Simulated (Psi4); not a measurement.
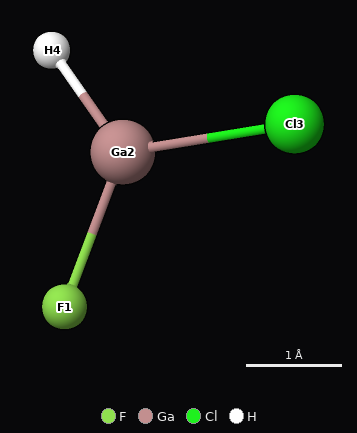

Fig. 1: The structure as given in the input (ball-and-stick view, seen at a tilt; atoms are numbered from 1 in the order of the input). Sticks mark near contacts.

## Single-point calculation of GaHClF

System: GaHClF, SMILES [F][GaH][Cl].
Method: TPSS/6-311G**, RKS (Psi4 1.11).

The geometry comes from this level: PBE0-D4/def2-TZVP.

The input (input.dat)
```
memory 1600 MB

molecule {
  F     -3.18759003     0.07634494     0.50323407
  Ga     0.04573137     0.25246741    -0.11149384
  Cl     2.01482599    -3.13486667     0.74020572
  H      1.23210143     2.69210384    -1.17049636
  units au
  symmetry c1
}

set globals {
  puream               true
  e_convergence        1e-09
  d_convergence        1e-08
  scf_type             pk
  dft_radial_points    99
  dft_spherical_points 590
}

energy("tpss/6-311G**")
```

Machine: 1 thread of Intel Xeon (Sapphire Rapids), 64 GiB of memory available, shared host.

Launch command:
```bash
psi4 -n 1 input.dat output.dat
```

What the program printed
```
Psi4 1.11 release

   => Loading Basis Set <=

    Name: 6-311G**
    Role: ORBITAL
    Keyword: BASIS

         ---------------------------------------------------------
                                   SCF
                              RKS Reference
                        1 Threads,   1525 MiB Core
         ---------------------------------------------------------

  ==> Geometry <==

    Molecular point group: c1
    Full point group: C1

    Geometry (in Bohr), charge = 0, multiplicity = 1:

       Center              X                  Y                   Z               Mass
    ------------   -----------------  -----------------  -----------------  -----------------
         F           -3.302931118037     0.787056506380     0.288704483677    18.998403162730
         GA          -0.069609718037     0.963178976380    -0.326023426323    68.925573500000
         CL           1.899484901963    -2.424155103620     0.525676133677    34.968852682000
         H            1.116760341963     3.402815406380    -1.385025946323     1.007825032230

  Running in c1 symmetry.

  Rotational constants: A =      0.51994  B =      0.11303  C =      0.09284 [cm^-1]
  Rotational constants: A =  15587.55042  B =   3388.40496  C =   2783.36095 [MHz]
  Nuclear repulsion =  256.152621601599492

  Charge       = 0
  Multiplicity = 1
  Electrons    = 58
  Nalpha       = 29
  Nbeta        = 29

  ==> Algorithm <==

  SCF Algorithm Type is PK.
  DIIS enabled.
  MOM disabled.
  Fractional occupation disabled.
  Guess Type is SAD.
  Energy threshold   = 1.00e-09
  Density threshold  = 1.00e-08
  Integral threshold = 1.00e-12

  ==> Primary Basis <==

  Basis Set: 6-311G**
    Blend: 6-311G**
    Number of shells: 42
    Number of basis functions: 94
    Number of Cartesian functions: 99
    Spherical Harmonics?: true
    Max angular momentum: 2

  ==> DFT Potential <==

   => LibXC <=

    Version 7.1.2

   => Composite Functional: TPSS <=

    TPSS Meta-GGA XC Functional

    Deriv               =              1
    GGA                 =           TRUE
    Meta                =           TRUE

    Exchange Hybrid     =          FALSE
    MP2 Hybrid          =          FALSE

   => Exchange Functionals <=

    1.0000   XC_MGGA_X_TPSS

   => Correlation Functionals <=

    1.0000   XC_MGGA_C_TPSS

   => LibXC Density Thresholds  <==

    XC_MGGA_C_TPSS:  1.00E-15
    XC_MGGA_X_TPSS:  1.00E-15

   => Molecular Quadrature <=

    Radial Scheme          =       TREUTLER
    Pruning Scheme         =           NONE
    Nuclear Scheme         =       TREUTLER

    Blocking Scheme        =         OCTREE
    BS radius alpha        =              1
    Pruning alpha          =              1
    Radial Points          =             99
    Spherical Points       =            590
    Total Points           =         225258
    Total Blocks           =           1724
    Max Points             =            256
    Max Functions          =             83
    Weights Tolerance      =       1.00E-15

  ==> Integral Setup <==

  Using in-core PK algorithm.
   Calculation information:
      Number of atoms:                   4
      Number of AO shells:              42
      Number of primitives:             81
      Number of atomic orbitals:        99
      Number of basis functions:        94

      Integral cutoff                 1.00e-12
      Number of threads:                 1

  Performing in-core PK
  Using 19940690 doubles for integral storage.
  We computed 302684 shell quartets total.
  Whereas there are 408156 unique shell quartets.

  ==> DiskJK: Disk-Based J/K Matrices <==

    J tasked:                  Yes
    K tasked:                   No
    wK tasked:                  No
    Memory [MiB]:              595
    Schwarz Cutoff:          1E-12

  Cached 50.0% of DFT collocation blocks in 0.484 [GiB].

  Minimum eigenvalue in the overlap matrix is 1.4527256198E-02.
  Reciprocal condition number of the overlap matrix is 3.4712375082E-03.
    Using symmetric orthogonalization.

  ==> Pre-Iterations <==

  SCF Guess: Superposition of Atomic Densities via on-the-fly atomic UHF (no occupation information).

   -------------------------
    Irrep   Nso     Nmo
   -------------------------
     A         94      94
   -------------------------
    Total      94      94
   -------------------------

  ==> Iterations <==

                        Total Energy        Delta E     RMS |[F,P]|

   @RKS iter SAD: -2482.48347821183734   -2.48248e+03   0.00000e+00
   @RKS iter   1: -2483.24303682319851   -7.59559e-01   3.97917e-02 DIIS/ADIIS
   @RKS iter   2: -2428.12090544442481    5.51221e+01   1.11063e-01 ADIIS
   @RKS iter   3: -2482.59439918165072   -5.44735e+01   5.13062e-02 DIIS/ADIIS
   @RKS iter   4: -2485.59767289806950   -3.00327e+00   2.54934e-03 DIIS/ADIIS
   @RKS iter   5: -2485.60300223624654   -5.32934e-03   1.24763e-03 DIIS/ADIIS
   @RKS iter   6: -2485.60628252114520   -3.28028e-03   6.85030e-04 DIIS/ADIIS
   @RKS iter   7: -2485.60763351186097   -1.35099e-03   2.30374e-04 DIIS/ADIIS
   @RKS iter   8: -2485.60778733343841   -1.53822e-04   6.07538e-05 DIIS
   @RKS iter   9: -2485.60779630085244   -8.96741e-06   1.27568e-05 DIIS
   @RKS iter  10: -2485.60779684597810   -5.45126e-07   2.68432e-06 DIIS
   @RKS iter  11: -2485.60779687680588   -3.08278e-08   4.83265e-07 DIIS
   @RKS iter  12: -2485.60779687734566   -5.39785e-10   1.05135e-07 DIIS
   @RKS iter  13: -2485.60779687736385   -1.81899e-11   8.25946e-09 DIIS
  Energy and wave function converged.

  ==> Post-Iterations <==

   Electrons on quadrature grid:
      Ntotal   =   57.9999985690 ; deviation = -1.431e-06

    Orbital Energies [Eh]
    ---------------------

    Doubly Occupied:

       1A   -371.606554     2A   -101.018154     3A    -45.503361
       4A    -40.275224     5A    -40.270416     6A    -40.269441
       7A    -24.373091     8A     -9.254554     9A     -7.033697
      10A     -7.027961    11A     -7.026679    12A     -5.377631
      13A     -3.684739    14A     -3.675362    15A     -3.672308
      16A     -1.073355    17A     -0.804782    18A     -0.783959
      19A     -0.781876    20A     -0.781142    21A     -0.775553
      22A     -0.743978    23A     -0.453123    24A     -0.369191
      25A     -0.366104    26A     -0.348673    27A     -0.319063
      28A     -0.308654    29A     -0.297751

    Virtual:

      30A     -0.081898    31A     -0.067686    32A      0.002112
      33A      0.057854    34A      0.075204    35A      0.094033
      36A      0.124666    37A      0.139408    38A      0.216015
      39A      0.240783    40A      0.278771    41A      0.290098
      42A      0.303678    43A      0.334683    44A      0.355414
      45A      0.478685    46A      0.506373    47A      0.569257
      48A      0.586105    49A      0.599143    50A      0.793501
      51A      0.817676    52A      0.827384    53A      0.897556
      54A      0.898808    55A      1.054524    56A      1.055903
      57A      1.084792    58A      1.141797    59A      1.428133
      60A      1.530931    61A      1.559057    62A      1.687509
      63A      1.814552    64A      1.837331    65A      1.840944
      66A      1.927588    67A      2.103861    68A      2.129278
      69A      2.218980    70A      2.325136    71A      2.704159
      72A      3.519664    73A      3.574128    74A      3.669107
      75A      3.765137    76A      3.773203    77A      3.805377
      78A      3.859682    79A      4.147156    80A      4.771318
      81A      6.056040    82A      6.086642    83A      6.142372
      84A      9.474579    85A     25.380218    86A     25.451520
      87A     25.890648    88A     40.024098    89A     66.786579
      90A    206.783619    91A    206.915754    92A    206.947433
      93A    215.519529    94A    786.234176

    Final Occupation by Irrep:
              A
    DOCC [    29 ]
    NA   [    29 ]
    NB   [    29 ]

  @RKS Final Energy: -2485.60779687736385

   => Energetics <=

    Nuclear Repulsion Energy =            256.1526216015994919
    One-Electron Energy =               -3969.4655067945795963
    Two-Electron Energy =                1341.9050795990101506
    DFT Exchange-Correlation Energy =    -114.1999912833937572
    Empirical Dispersion Energy =           0.0000000000000000
    VV10 Nonlocal Energy =                  0.0000000000000000
    Total Energy =                      -2485.6077968773638531

Computation Completed

Properties will be evaluated at   0.000000,   0.000000,   0.000000 [a0]

Properties computed using the SCF density matrix

 Multipole Moments:

 ------------------------------------------------------------------------------------
     Multipole            Electronic (a.u.)      Nuclear  (a.u.)        Total (a.u.)
 ------------------------------------------------------------------------------------

 L = 1.  Multiply by 2.5417464519 to convert [e a0] to [Debye]
 Dipole X            :         -1.0935165            1.5237224            0.4302058
 Dipole Y            :          1.4922261           -0.8657645            0.6264616
 Dipole Z            :         -0.3364109            0.0430825           -0.2933285
 Magnitude           :                                                    0.8145997

 ------------------------------------------------------------------------------------

	total time  =         19 seconds =       0.32 minutes

    Psi4 run time: 0:00:18.81
```

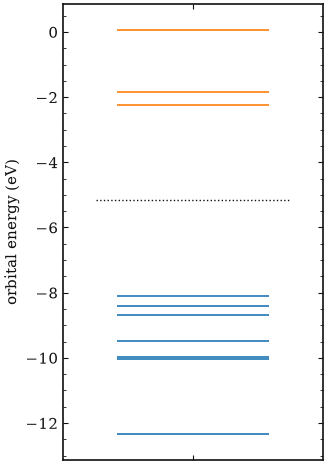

Fig. 2: Orbital energies near the frontier; the dotted line parts filled from empty levels, and levels within 0.02 eV of each other stand side by side. Highest filled −8.10 eV, lowest empty −2.23 eV, 5.87 eV apart.

Key numbers

```tsv
quantity	value
outcome	converged
total energy	−2485.607797 hartree
basis functions	94
HOMO	−8.10 eV
LUMO	−2.23 eV
dipole moment	2.07 D
wall time	20 s
peak memory	0.88 GiB
```
